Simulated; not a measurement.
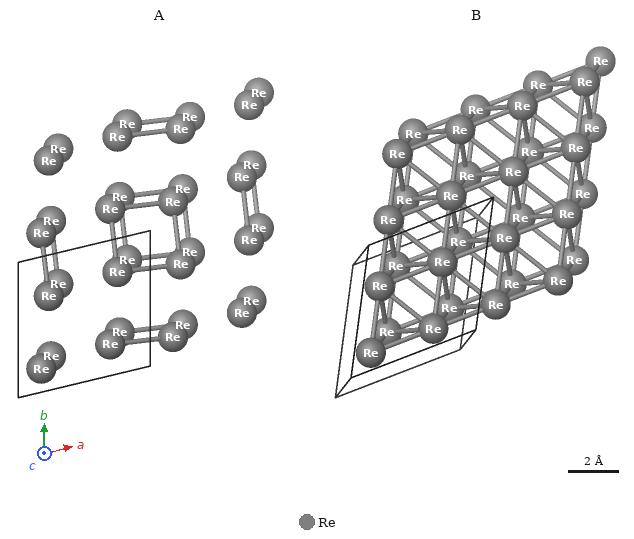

Two geometries of a crystal of Re (built on the O_12 type) (coarse preliminary run), drawn at one scale. One is the start of a relaxation, the other its converged end. A ball-and-stick model of the cell of the calculation, repeated 2 × 2 × 1 with one cell outlined, seen along the c axis.

All numbers below come from DFT PBE, scalar-relativistic, plane waves, PAW. Set-up: plane-wave cutoff 420 eV; k-point mesh 4 × 4 × 4; occupations gaussian; smearing width 0.1 eV; no spin polarisation; cell and atoms relaxed; force threshold 0.04 eV/Å; at most 70 steps.

> Which one is relaxed?

Structure B is the relaxed one. Case: O type (C2/m, No. 12). Over 18 accepted moves (24 points after the start) the energy falls by 140.823 eV per cell of the calculation. The largest force component goes from 170 to 0.01 eV/Å. Pressure: 403.93 GPa at the start and 0.03 GPa at the end. The line search rejected the trial steps at points 8, 11, 13, 15 of the run. The SCF was repeated twice at an unchanged geometry on a basis and grid sized afresh for the cell, which shifted the energy by 0.447 eV per cell of the calculation at most. The largest moves relative to the cell, 0.87 Å, are those of Re atoms. The drawn cell changes as follows: a = b 5.899 → 5.541 Å (−6.1 %), c 4.486 → 4.505 Å (+0.4 %), α 111.2° → 90.1°, β 111.2° → 90.1°, γ 70.5° → 60.0°; the volume changes by −9.2 %. Some distances before and after: Re–Re 1.448 → 2.764 Å, Re–Re 3.635 → 2.770 Å, Re–Re 3.549 → 2.763 Å, Re–Re 3.492 → 2.771 Å. New bonds form: Re–Re (3.49 → 2.77 Å), Re–Re (3.55 → 2.76 Å), Re–Re (3.63 → 2.77 Å). Bond angles that change, for instance: Re–Re–Re 89.7° → 120.1°, Re–Re–Re 89.7° → 59.9°, Re–Re–Re 90.5° → 120.1°. The space group (tolerance 0.01 Å) goes from C2/m (No. 12) to P6_3/mmc (No. 194). The run took about 3 core-minutes on a shared host.
